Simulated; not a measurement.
**2H-MoOS monolayer in a perpendicular field**

Aim: how the 2H-MoOS monolayer screens a field along its normal, and what the field does to its bands. A positive field points along +c.

Program: an electronic-structure code. Level of theory: plane-wave DFT, PBE-D3(BJ), built-in PAW (set soft_1); PAW set soft_1. Results are calculated unless marked as measured.

## 1. Set-up

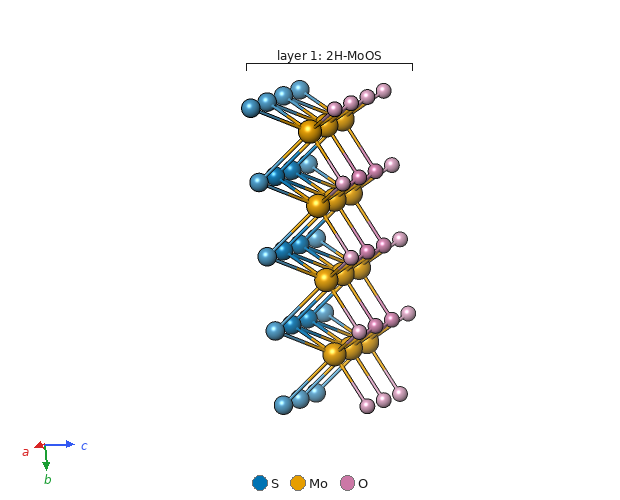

Start, viewed from the side, with the c axis across the page; sulfur blue, molybdenum orange, oxygen pink. 2×3×1 cells are drawn. Some periodic images of atoms are drawn too.

The cell holds 3 atoms: 1 S, 1 Mo and 1 O. Its edges and angles: a = 3.004 Å, b = 3.004 Å, c = 36.762 Å, α = 90.0°, β = 90.0°, γ = 120.0°. Vacuum lies along c.

## 2. Relaxation

The starting cell is a guess, so the in-plane lattice and the atoms are relaxed first, with the slab cut off from its images along the normal.

input.yaml reads:

```yaml
crystal:
  lattice:
    - [3.003852, 0.0, 0.0]
    - [-1.501926, 2.6014121412, 0.0]
    - [0.0, 0.0, 36.7618158932]
  atoms:
    - { symbol: S, position: [0.3333333333, 0.6666666667, 0.4610762441] }
    - { symbol: Mo, position: [0.0, 0.0, 0.5083815921] }
    - { symbol: O, position: [0.3333333333, 0.6666666667, 0.5389237559] }
  periodic: [true, true, false]
kpoints:
  mp_grid: { grid: [12, 12, 1] }
hamiltonian:
  xc: pbe
  dispersion: d3bj
  pseudopotentials: { kind: paw, paw: { folder: soft_1 } }
scf:
  occupations: { method: fermi_dirac, width: 0.05 }
  convergence: { dr2_threshold: 1.0e-09 }
relax:
  f_tol: 0.004
  max_steps: 90
  cell: {}
output:
  write_potential: true
  write_density: true
  volumetric_format: npy
```

The run is started by

```console
$ dft run input.yaml --threads 2 --pin off --max-ram 3072MiB --backend cpu --events-out ev --progress --plain --runs-dir out
```

Numbers of over 12 decimals in the logs are rounded to 6 here.

The program printed:

```text
Warning: relax.cell: scf.convergence.dr2_threshold = 1e-9 eV is looser than the 1.81349631353e-10 eV advised for a relaxation that steers and ends on the stress (1e-10 eV for each atom of the cell: 3, times the square of relax.cell.stress_2d_tol = 0.05 N/m over 12.9 Å (the atoms' height at the walk's start and 5 Å past either face), 3.887e-2 GPa, over a crystal's default 0.05). What an SCF threshold leaves in a stress goes as its square root, and in the free energy as the threshold itself, and one threshold admits the most on a small cell: [figures from the program's tests cut] Set scf.convergence.dr2_threshold to 1.81349631353e-10 eV or tighter. [rest of the remark cut]
Engine: dft, x86_64-unknown-linux-gnu
Pseudopotentials: kind: paw
Pseudopotential: S, paw, valence charge 6, recommended cutoff 420 eV (normal), soft_1/S.paw
Pseudopotential: Mo, paw, valence charge 14, recommended cutoff 420 eV (normal), soft_1/Mo.paw
Pseudopotential: O, paw, valence charge 6, recommended cutoff 420 eV (normal), soft_1/O.paw
Functional definition: PBE
  parameter kappa = 0.804
  parameter beta = 0.066725
  exchange = pbe_x(kappa = kappa, mu = beta*pi^2/3)
  correlation = pbe_c(beta = beta)
Crystal: 3 atoms, lattice volume = 287.266 Å³
Basis set: ecut = 420 eV, 5439 PW (Γ), exchange–correlation on 48×48×500 points (8 copies of the dense FFT grid, shifted against one another)
Bands: 17, of which v1, the nominal top of the filled ones, is band 13 counted from 1 (12 counted from 0)
Symmetry: 6 space group operations
Space group: P3m1 (ITA 156), of the structure as read, at distance tolerance 6.6e-5 Å
k-points: 19 of 144 (time reversal used)
Non-local potential: S, projectors of the file, l = 0: 2, l = 1: 2, l = 2: 1
Non-local potential: Mo, projectors of the file, l = 0: 3, l = 1: 2, l = 2: 2, l = 3: 1
Non-local potential: O, projectors of the file, l = 0: 2, l = 1: 2, l = 2: 1
PAW form: soft (Blöchl's): semilocal exchange-correlation on the pseudo side does not see the compensation charge
PAW one-centre angular grid: S, 110 points (default); XC on 64 Gauss nodes
PAW one-centre angular grid: Mo, 590 points (default); XC on 64 Gauss nodes
PAW one-centre angular grid: O, 110 points (default); XC on 64 Gauss nodes
Initial density: superposition of atomic densities (neutral atoms: chi_scale 0, normalization atom)
Initial wavefunctions: pseudopotential atomic-orbital guess
Functional: x = pbe(κ = 0.804, μ = 0.219515), c = pbe(β = 0.066725)
SCF iter   1: F=—  HF=-6430.919935 eV  |F-HF|=—  |Δ(HF+E_count)|=         —  Δρ=6.31e-2  dr2=1.46e1  ethr=3.10e-3  ⟨swp⟩=18.1  Hψ=3532  notcnv=0
preconditioner: auto → Resta (q_TF=auto, 1.828 Å⁻¹)  ε∞=1.9  [insulator: Δε(μ)=1.856 eV  Ē_g=9.094 eV  σ=0.050 eV  W_gap=1.00  n_scr=20 (ndim 8)  ℏωp=8.8 eV  f_vac=0.816  D(μ)=0.00/eV (n_scr^D=0)  ε∞_Penn≈1.9  vacuum switching on, ρ_ref=6.0e-3 e/Å³]
SCF iter   2: F=—  HF=-6430.254668 eV  |F-HF|=—  |Δ(HF+E_count)|=   6.65e-1  Δρ=7.30e-2  dr2=2.15e1  ethr=3.10e-3  ⟨swp⟩=6.2  Hψ=1423  notcnv=0
preconditioner: auto → LDOS  [metal: Δε(μ)=0.186 eV  Ē_g=8.277 eV  σ=0.050 eV  W_gap=0.49  n_scr=20 (ndim 8)  ℏωp=9.3 eV  f_vac=0.820  D(μ)=1.22/eV (n_scr^D=10)  β→1.0]
SCF iter   3: F=—  HF=-6427.644758 eV  |F-HF|=—  |Δ(HF+E_count)|=    2.61e0  Δρ=9.58e-3  dr2=3.27e-1  ethr=3.10e-3  ⟨swp⟩=5.7  Hψ=1255  notcnv=0
SCF iter   4: F=—  HF=-6427.669842 eV  |F-HF|=—  |Δ(HF+E_count)|=   2.51e-2  Δρ=7.66e-3  dr2=1.01e0  ethr=1.26e-3  ⟨swp⟩=4.8  Hψ=940  notcnv=0  recentre
SCF iter   5: F=—  HF=-6427.598442 eV  |F-HF|=—  |Δ(HF+E_count)|=   7.14e-2  Δρ=3.97e-3  dr2=1.76e-1  ethr=1.26e-3  ⟨swp⟩=3.7  Hψ=616  notcnv=0
SCF iter   6: F=—  HF=-6427.586947 eV  |F-HF|=—  |Δ(HF+E_count)|=   1.15e-2  Δρ=1.47e-3  dr2=1.24e-2  ethr=6.78e-4  ⟨swp⟩=2.6  Hψ=591  notcnv=0
SCF iter   7: F=—  HF=-6427.585906 eV  |F-HF|=—  |Δ(HF+E_count)|=   1.04e-3  Δρ=4.25e-4  dr2=7.10e-4  ethr=4.77e-5  ⟨swp⟩=3.7  Hψ=753  notcnv=0
SCF iter   8: F=—  HF=-6427.586000 eV  |F-HF|=—  |Δ(HF+E_count)|=   9.46e-5  Δρ=2.82e-4  dr2=4.03e-4  ethr=2.73e-6  ⟨swp⟩=3.2  Hψ=675  notcnv=0
SCF iter   9: F=—  HF=-6427.585937 eV  |F-HF|=—  |Δ(HF+E_count)|=   6.28e-5  Δρ=5.81e-5  dr2=5.20e-6  ethr=1.55e-6  ⟨swp⟩=3.5  Hψ=589  notcnv=0
SCF iter  10: F=—  HF=-6427.585946 eV  |F-HF|=—  |Δ(HF+E_count)|=   8.93e-6  Δρ=1.43e-5  dr2=5.33e-7  ethr=2.00e-8  ⟨swp⟩=3.8  Hψ=816  notcnv=0
SCF iter  11: F=—  HF=-6427.585916 eV  |F-HF|=—  |Δ(HF+E_count)|=   3.06e-5  Δρ=3.88e-6  dr2=1.89e-8  ethr=2.05e-9  ⟨swp⟩=3.7  Hψ=725  notcnv=0
SCF iter  12: F=—  HF=-6427.585916 eV  |F-HF|=—  |Δ(HF+E_count)|=   1.36e-8  Δρ=1.06e-6  dr2=6.40e-9  ethr=7.26e-11  ⟨swp⟩=4.1  Hψ=819  notcnv=0
SCF iter  13: F=-6427.585916 eV  HF=-6427.585916 eV  |F-HF|=3.77e-10  |Δ(HF+E_count)|=  4.87e-10  Δρ=2.61e-7  dr2=4.74e-10  ethr=3.85e-12  ⟨swp⟩=12.3  Hψ=3206  notcnv=0
SCF 1 converged in 13 iterations: F = -6427.585916 eV  dr2 = 4.74e-10
  greatest PAW one-centre occupation: 0.999 electrons in one spin orbital (limit 2), on the Mo atom at site 1 (counted from 0), in its partial waves of l = 0
relax step   1: F+E_penalty+E_count = -6427.58591569 eV  Δ(F+E_penalty+E_count) = +0.000e0 eV  max|allowed force component| = 2.087e0 eV/Å  Δτ_max = 0.0000 Å  P = -3.086 N/m  Ω = 287.266 Å³  fix = [c, alpha, beta]  reactions: c -0.000 N/m  (13 SCF iters, accepted)
Crystal: 3 atoms, lattice volume = 283.950 Å³
Basis set: ecut = 420 eV, 5391 PW (Γ), exchange–correlation on 48×48×500 points (8 copies of the dense FFT grid, shifted against one another)
Initial density: handed on by an earlier stage of this run
Initial wavefunctions: those handed on with the density
iter 1 solved again at ethr=9.03e-5 eV; its pass at ethr=3.10e-3 eV (dr2=2.35e-2 eV) is discarded
SCF iter   1: F=—  HF=-6427.699226 eV  |F-HF|=—  |Δ(HF+E_count)|=         —  Δρ=3.52e-3  dr2=2.82e-2  ethr=9.03e-5  ⟨swp⟩=3.8  Hψ=3760  notcnv=0
eigensolver tolerance schedule calibrated: the retry pair's looser diagonalisation under-reported the residual by θ = 0.17 (0.11/decade); ethr = c·dr2/N_el runs at the constant in force after the calibration composes with the one it found (an armed cap, an earlier calibration), c = 8.5e-2
preconditioner: auto → Resta (q_TF=auto, 1.832 Å⁻¹)  ε∞=2.0  [insulator: Δε(μ)=1.092 eV  Ē_g=9.394 eV  σ=0.050 eV  W_gap=1.00  n_scr=20 (ndim 8)  ℏωp=9.3 eV  f_vac=0.829  D(μ)=0.00/eV (n_scr^D=0)  ε∞_Penn≈2.0  vacuum switching on, ρ_ref=6.4e-3 e/Å³]
SCF iter   2: F=—  HF=-6427.697561 eV  |F-HF|=—  |Δ(HF+E_count)|=   1.67e-3  Δρ=2.10e-3  dr2=2.87e-2  ethr=9.03e-5  ⟨swp⟩=4.0  Hψ=655  notcnv=0
[...]
SCF iter   2: F=—  HF=-6427.708776 eV  |F-HF|=—  |Δ(HF+E_count)|=   6.17e-4  Δρ=7.35e-4  dr2=9.65e-4  ethr=1.27e-5  ⟨swp⟩=2.8  Hψ=463  notcnv=0
SCF iter   3: F=—  HF=-6427.708819 eV  |F-HF|=—  |Δ(HF+E_count)|=   4.25e-5  Δρ=6.08e-4  dr2=1.34e-3  ethr=3.71e-6  ⟨swp⟩=3.1  Hψ=637  notcnv=0
SCF iter   4: F=—  HF=-6427.708639 eV  |F-HF|=—  |Δ(HF+E_count)|=   1.80e-4  Δρ=1.14e-4  dr2=8.22e-5  ethr=3.71e-6  ⟨swp⟩=2.8  Hψ=500  notcnv=0
SCF iter   5: F=—  HF=-6427.708645 eV  |F-HF|=—  |Δ(HF+E_count)|=   5.90e-6  Δρ=8.64e-5  dr2=7.59e-5  ethr=3.16e-7  ⟨swp⟩=3.5  Hψ=656  notcnv=0
SCF iter   6: F=—  HF=-6427.708639 eV  |F-HF|=—  |Δ(HF+E_count)|=   5.24e-6  Δρ=3.10e-5  dr2=7.92e-6  ethr=2.92e-7  ⟨swp⟩=1.3  Hψ=341  notcnv=0
SCF iter   7: F=—  HF=-6427.708636 eV  |F-HF|=—  |Δ(HF+E_count)|=   3.46e-6  Δρ=8.34e-6  dr2=4.32e-7  ethr=3.05e-8  ⟨swp⟩=3.5  Hψ=657  notcnv=0
SCF iter   8: F=—  HF=-6427.708605 eV  |F-HF|=—  |Δ(HF+E_count)|=   3.09e-5  Δρ=2.51e-6  dr2=1.49e-8  ethr=1.66e-9  ⟨swp⟩=3.8  Hψ=727  notcnv=0
SCF iter   9: F=-6427.708605 eV  HF=-6427.708605 eV  |F-HF|=1.16e-10  |Δ(HF+E_count)|=   1.61e-9  Δρ=4.91e-7  dr2=5.65e-10  ethr=3.85e-12  ⟨swp⟩=12.4  Hψ=3373  notcnv=0
SCF 3 converged in 9 iterations: F = -6427.708605 eV  dr2 = 5.65e-10
relax step   3: F+E_penalty+E_count = -6427.70860495 eV  Δ(F+E_penalty+E_count) = -1.353e-2 eV  max|allowed force component| = 1.451e-1 eV/Å  Δτ_max = 0.0342 Å  P = +0.080 N/m  Ω = 282.155 Å³  energy of the carried Pulay correction = +8.715e-4 eV  fix = [c, alpha, beta]  reactions: c +0.000 N/m  (9 SCF iters, accepted)
[...]
relax step   4: F+E_penalty+E_count = -6427.70941410 eV  Δ(F+E_penalty+E_count) = -8.091e-4 eV  max|allowed force component| = 5.144e-2 eV/Å  Δτ_max = 0.0076 Å  P = +0.090 N/m  Ω = 282.800 Å³  energy of the carried Pulay correction = +7.606e-4 eV  fix = [c, alpha, beta]  reactions: c +0.000 N/m  (10 SCF iters, accepted)
[...]
relax step   5: F+E_penalty+E_count = -6427.70944582 eV  Δ(F+E_penalty+E_count) = -3.172e-5 eV  max|allowed force component| = 2.609e-3 eV/Å  Δτ_max = 0.0009 Å  P = +0.010 N/m  Ω = 282.926 Å³  energy of the carried Pulay correction = +7.391e-4 eV  fix = [c, alpha, beta]  reactions: c +0.000 N/m  (7 SCF iters, accepted)
Basis set: ecut = 420 eV, 5391 PW (Γ), exchange–correlation on 40×40×500 points (8 copies of the dense FFT grid, shifted against one another)
Initial wavefunctions: pseudopotential atomic-orbital guess (no wavefunctions were taken with the density)
iter 1 solved again at ethr=7.58e-7 eV; its pass at ethr=3.10e-3 eV (dr2=1.97e-4 eV) is discarded
SCF iter   1: F=—  HF=-6427.708804 eV  |F-HF|=—  |Δ(HF+E_count)|=         —  Δρ=2.61e-5  dr2=2.95e-7  ethr=7.58e-7  ⟨swp⟩=6.4  Hψ=5409  notcnv=0
eigensolver tolerance schedule: the retry pair's looser diagonalisation over-reported the residual by 666.66 of it (diagonalisation noise at 0.19 of the residual, at the tolerance the schedule requests for it); recorded, not acted on — ethr = c·dr2/N_el stays at c = 1.0e-1
SCF iter   2: F=—  HF=-6427.708782 eV  |F-HF|=—  |Δ(HF+E_count)|=   2.13e-5  Δρ=1.28e-5  dr2=2.04e-7  ethr=1.14e-9  ⟨swp⟩=4.7  Hψ=1015  notcnv=0
SCF iter   3: F=—  HF=-6427.708783 eV  |F-HF|=—  |Δ(HF+E_count)|=   1.19e-7  Δρ=9.84e-6  dr2=4.85e-7  ethr=7.84e-10  ⟨swp⟩=3.2  Hψ=563  notcnv=0  recentre
SCF iter   4: F=—  HF=-6427.708782 eV  |F-HF|=—  |Δ(HF+E_count)|=   2.06e-8  Δρ=2.76e-6  dr2=5.65e-8  ethr=7.84e-10  ⟨swp⟩=3.1  Hψ=551  notcnv=0
SCF iter   5: F=—  HF=-6427.708782 eV  |F-HF|=—  |Δ(HF+E_count)|=  3.57e-10  Δρ=1.16e-6  dr2=4.25e-9  ethr=2.17e-10  ⟨swp⟩=2.4  Hψ=470  notcnv=0
SCF iter   6: F=-6427.708782 eV  HF=-6427.708782 eV  |F-HF|=5.46e-12  |Δ(HF+E_count)|=  1.82e-11  Δρ=4.89e-7  dr2=3.64e-10  ethr=3.85e-12  ⟨swp⟩=14.7  Hψ=3471  notcnv=0
SCF 6 converged in 6 iterations: F = -6427.708782 eV  dr2 = 3.64e-10
relax step   6: F+E_penalty+E_count = -6427.70878249 eV  Δ(F+E_penalty+E_count) = +6.633e-4 eV  max|allowed force component| = 2.413e-3 eV/Å  Δτ_max = 0.0000 Å  P = -0.007 N/m  Ω = 282.926 Å³  fix = [c, alpha, beta]  reactions: c -0.000 N/m  stress off target by 6.97e-3 N/m on what of the cell is left free  SCF on the basis re-selected at this cell (its energy is not comparable with the rows above)  (6 SCF iters)
basis re-selected at this cell: Δ(F+E_penalty+E_count) = +6.633e-4 eV, ΔP = -0.017 N/m vs the last step (what re-selecting the basis moved, of the pressure what is left beyond the Pulay correction that the steps carried, after the strain that the cell walked since its last selection, with what the two solves' SCF thresholds leave and, on support functions, any second-order correction that the steps lacked; it is no measure of the basis error at this ecutwfc). The dense FFT grid was sized anew with the basis: this SCF ran on 20×20×250 points, the steps before it on 24×24×250, so part of this shift can come from that change (see relax.cell in the input reference). [rest of the remark cut]
WARN: The output density's exchange-correlation potential varies sharply where the density is thin. Do not read a vacuum level from v_tot or v_xc, or from such a field of the output density. On a cell that repeats whose density bears no net charge and no dipole along the vacuum's axis use v_es (v_loc + v_h of the components); under efield.dipole_correction with no amplitude use v_es + v_field, which holds any externa [...]
SCF converged after 6 iterations
Free energy (F): -6427.708782 eV
Harris-Foulkes:  -6427.708782 eV  (|F-HF|=5.46e-12)
Internal energy: -6427.708782 eV  (E = F + TS)
E sigma→0 (E₀):  -6427.708782 eV
Entropy (-TS):   -0.000000 eV (-0.000 meV/atom)
Fermi energy:    -5.244737 eV
--- Per-component energies (eV) ---
  E_band       = -610.622623
  E_kinetic    = 696.018873
  E_local      = -64695.971523  (includes V_loc(G=0)·N_el)
  E_nonlocal   = 233.683012
  E_hartree    = 31880.194473
  E_xc         = -336.913754
  E_vxc        = -394.042332  (∫ρ·V_xc dr)
  E_paw        = -3981.692777  (= ΣΔE_a)
  E_vpaw       = -210.700844  (= ΣTr[D̂ρ^β])
  E_aug_tail   = 0.000825  (compensation charges beyond the density's cutoff)
  E_ewald      = 29777.692698
  E_disp       = -0.720610  (pairwise vdW)
  E_smearing   = -0.000000  (= −TS)
  E_closure    = -0.000000  (closes the sum)
  Σ components = -6427.708782   (vs F -6427.708782, Δ=0.00e0)
--- Forces (eV/Å), atoms counted from 1 ---
  atom   1  S      0.00000000    -0.00000000     0.00070139
  atom   2  Mo    -0.00000000    -0.00000000    -0.00241389
  atom   3  O      0.00000000    -0.00000000     0.00170990
  max |Σ_I F_I| component: 2.61e-6 eV/Å
--- 2D stress c σ (N/m, compression-positive) ---
       -0.006967       0.000000      -0.000000
        0.000000      -0.006967       0.000000
       -0.000000       0.000000      -0.000000
  P = ½ c Tr σ = -0.0070 N/m
--- Band table (eV; the first three rows and the last of 19) ---
  k-point 0: bands = [... 9 lower, -9.0991, -7.9682, -7.9682, -5.8341, -3.7198, -3.7198, -3.0999, -3.0999]
  k-point 1: bands = [... 9 lower, -9.1274, -8.1210, -8.0735, -5.9556, -3.7757, -3.6771, -3.3386, -3.0393]
  k-point 2: bands = [... 9 lower, -9.4560, -8.3480, -8.2623, -6.3704, -3.9821, -3.7227, -3.4452, -2.7385]
  k-point 18: bands = [... 9 lower, -10.5661, -9.6193, -8.8630, -6.8309, -4.6365, -3.0115, -2.4390, -1.7219]
  the weakly bound empty levels are not read free of the cell's end (no_gap_told)
--- Relaxed structure (5 steps of the walk, 5 accepted, 1 SCFs on fresh bases) ---
  F+E_penalty+E_count = -6427.70878249 eV   max|allowed force component| = 2.413e-3 eV/Å   (the final SCF, on the basis selected at the relaxed cell)
  cell:  # Å, volume = 282.9259 Å³
    - [2.981073, 0.0, 0]
    - [-1.490536, 2.581685, 0]
    - [0, 0, 36.7618158932]
  atoms:
    - { symbol: S, position: [0.333333, 0.666667, 0.462760] }
    - { symbol: Mo, position: [-1.9657714439438985e-18, -3.700743415524894e-17, 0.507129] }
    - { symbol: O, position: [0.333333, 0.666667, 0.538493] }
```

It took 26 s on 2 threads of Intel Xeon Platinum 8488C (Sapphire Rapids), shared host; peak memory 0.58 GiB; 49 s of CPU time.

The steps of the relaxation:

```
step  energy less that of the first step (eV)  largest force component (eV/Å)  volume (Å³)
   1                                   0.0000                          2.0870       287.27
   2                                  -0.1092                          0.7625       283.95
   3                                  -0.1227                          0.1451       282.16
   4                                  -0.1235                          0.0514       282.80
   5                                  -0.1235                          0.0026       282.93
  6*                                  -0.1229                          0.0024       282.93
```

Relaxation steps marked * repeat the geometry before them on a plane-wave basis chosen anew for their cell, so energy and pressure can jump there.

Forces are held to the 6 operations that the run works with; a distortion that breaks them can't arise in this run.

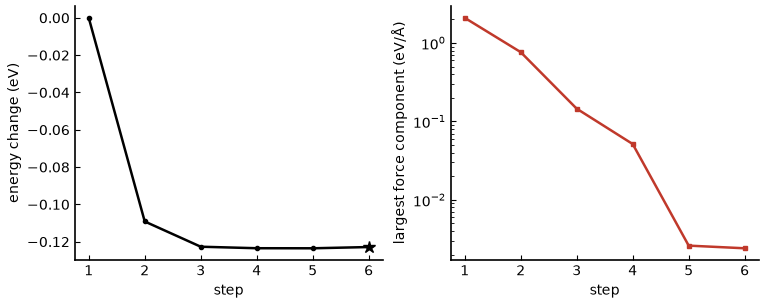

Energy and largest force along the relaxation. Stars mark steps on a basis chosen anew.

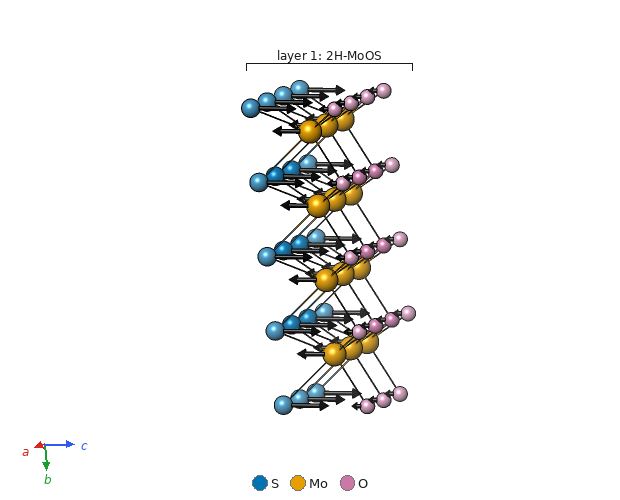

Displacements in the relaxation, exaggerated, measured against the changing cell; the longest in the cell stands for 0.06 Å. 2×3×1 cells are drawn. Some periodic images of atoms are drawn too.

```
cell as run  before  after  change
      a (Å)   3.004  2.981  -0.8 %
      b (Å)   3.004  2.981  -0.8 %
```

The atoms that moved most (Å, along periodic axes as changes of fractional coordinates times the final cell, across vacuum about the mean position):

```
atom     dx     dy      dz  length
  S1  0.000  0.000   0.062   0.062
 Mo2  0.000  0.000  -0.046   0.046
  O3  0.000  0.000  -0.016   0.016
```

The relaxed structure:

```
S Mo O
1.0
     2.98107    0.00000    0.00000
    -1.49054    2.58168    0.00000
     0.00000    0.00000   36.76182
S Mo O
1 1 1
Direct
  0.33333 0.66667 0.46276
  0.00000 0.00000 0.50713
  0.33333 0.66667 0.53849
```

The lattice constant a goes from 3.004 to 2.981 Å.

(Part 1 of 2 ends here.)

[Logs are printed without paths, hosts, clocks, repeated set-up lines and the standing remarks that a program may print on its own settings, such as how far it seeks lower states.]

[Hosts, paths, dates, database ids (printed as entryN), source tags and the programs' standing remarks are cut or masked in the printed files.]

[Maps of the electrostatic potential energy from the program leave out the sawtooth potential of an applied field or a dipole correction, so their vacuum need not be flat; planar profiles and work functions include it.]
